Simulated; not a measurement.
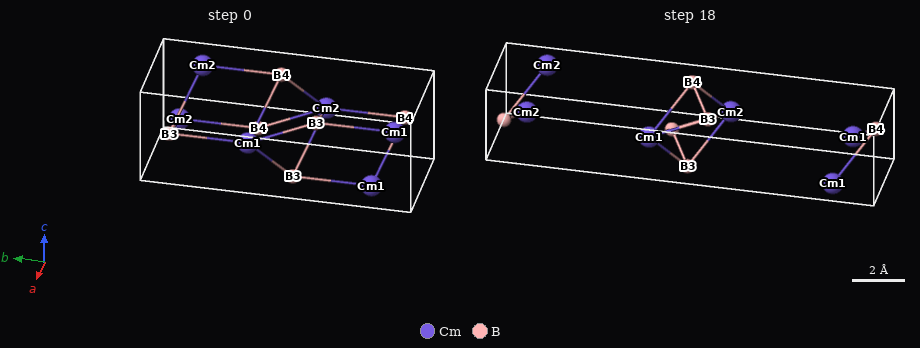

The structure of a crystal of CmB (built on the CrB type) (coarse preliminary run) before (left) and after (right) a relaxation, at one scale.

A ball-and-stick model of the conventional cell (2 times the calculation's cell), seen from a free direction. Lengths and directions refer to the drawn axes.

Theory: DFT PBEsol, scalar-relativistic, plane waves, PAW.

Input file:
```yaml
crystal:
  lattice:
    - [2.0449035329, -5.4037307113, 0.0]
    - [2.0449035329, 5.4037307113, 0.0]
    - [0.0, 0.0, 4.0299334549]
  atoms:
    - { symbol: Cm, position: [0.85475, 0.14525, 0.25], spin: 7.49 }
    - { symbol: Cm, position: [0.14525, 0.85475, 0.75], spin: 7.49 }
    - { symbol: B, position: [0.564, 0.436, 0.25] }
    - { symbol: B, position: [0.436, 0.564, 0.75] }
basis:
  ecutwfc: 420
  ecutrho_ratio: 4
kpoints:
  mp_grid: { grid: [6, 6, 6] }
hamiltonian:
  xc: pbesol
scf:
  occupations: { method: gaussian, width: 0.05 }
  lower_state_search: "off"
output:
  forces: true
  stress: true
  eigenvalues: true
  populations: true
magnetization:
  spin_polarized: true
relax:
  f_tol: 0.04
  max_steps: 40
  cell: { stress_tol: 0.4, fix: [volume] }
checkpoint:
  read: start.run
  write: ck
  compress: false
  write_wavefunctions: false
  write_every: 100000
```

Command:
```bash
dft run input.yaml --threads 4 --pin off --max-ram 4096MiB --backend cpu --events-out ev --progress --plain --runs-dir out
```

Describe what moved and what it gained.

The energy falls by 662 meV per atom in 14 accepted moves (18 points after the start). The largest force component goes from 1.3 to 0.02 eV/Å. Pressure: −18.56 GPa at the start and −5.41 GPa at the end. The line search rejected the trial step at point 14 of the run. At 3 points the geometry stayed and the basis and grid were re-selected for the new cell (energy shift of 44.2 meV per atom at most each time). The largest moves relative to the cell, 0.68 Å, are those of B3 and B4. B4 goes along −b. By element the largest moves are B 0.68 Å, Cm 0.61 Å. The drawn cell changes at constant volume: a 4.090 → 3.586 Å (−12.3 %), b 10.807 → 15.488 Å (+43.3 %), c 4.030 → 3.207 Å (−20.4 %). Among the contacts that change: Cm1–B3 3.142 → 5.797 Å, Cm1–Cm1 4.030 → 3.207 Å, B3–B4 2.444 → 1.721 Å, Cm1–B3 (another image) 3.049 → 2.647 Å. Bond angles that change, for instance: Cm1–B4–Cm1 146.0° → 122.4°, B3–Cm2–B3 146.0° → 122.4°, Cm1–B4–Cm1 84.3° → 71.5°. The space group stays Cmcm (No. 63). The run may lie on a higher electronic state than the lowest, so the end point isn't shown to be the ground-state structure. The run took 90 s on 4 threads of Intel(R) Xeon(R) Platinum 8124M CPU @ 3.00GHz (Skylake/Cascade Lake) (shared host), peak memory 0.66 GiB.
